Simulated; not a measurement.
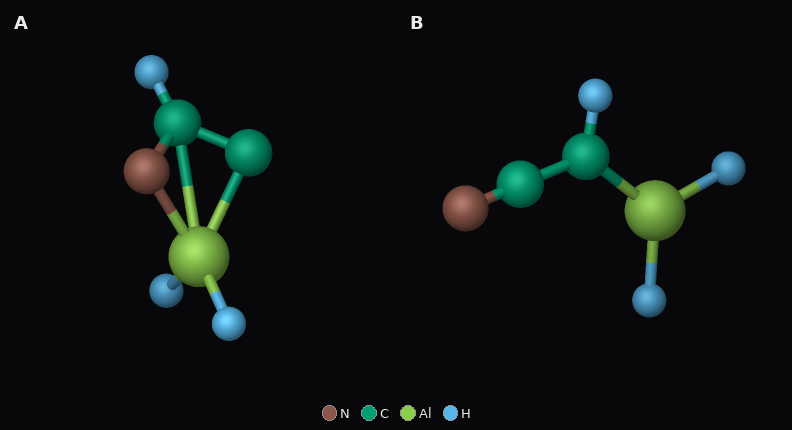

2 stationary structures of one formula. State: charge −1, singlet. Geometries: PBE0-D4/def2-TZVPD. Electronic energies: PBE0-D4/def2-TZVPD, without zero-point energy. No frequency run is at hand to confirm each as a minimum. Each is one conformer, not always the lowest.

### Which is lowest in energy, and by how much?

B is lowest (Cs); A lies 265.2 kJ/mol above it (C1).

Give E(B) − E(A) in kJ/mol at these levels too: PBE0-D4/def2-TZVPPD; PBE-D4/def2-TZVPPD; PBE0-D4/def2-TZVPD; RHF-CCSD(T) (frozen core)/def2-TZVPPD; ωB97M-V/def2-TZVPPD; r2SCAN-D4/def2-TZVPPD; B3LYP-D4/def2-TZVPPD.

```
                                level  E(B) − E(A) (kJ/mol)
                  PBE0-D4/def2-TZVPPD                −265.4
                   PBE-D4/def2-TZVPPD                −251.7
                   PBE0-D4/def2-TZVPD                −265.2
RHF-CCSD(T) (frozen core)/def2-TZVPPD                −254.6
                  ωB97M-V/def2-TZVPPD                −268.9
                r2SCAN-D4/def2-TZVPPD                −257.1
                 B3LYP-D4/def2-TZVPPD                −274.9
```

Run times: 14 timed runs behind this (inputs of 7 atoms) took 2.6 to 66 s of wall time each (median 5.2 s), on 2 threads of Arm Neoverse V1. Of these: PBE-D4/def2-TZVPPD (2 runs), 2.6 to 2.7 s each; CCSD(T)/def2-TZVPPD (2 runs), 65 to 66 s each. Each time covers all that its run computed. The hosts were shared, so the times are rough. The program was a development build.
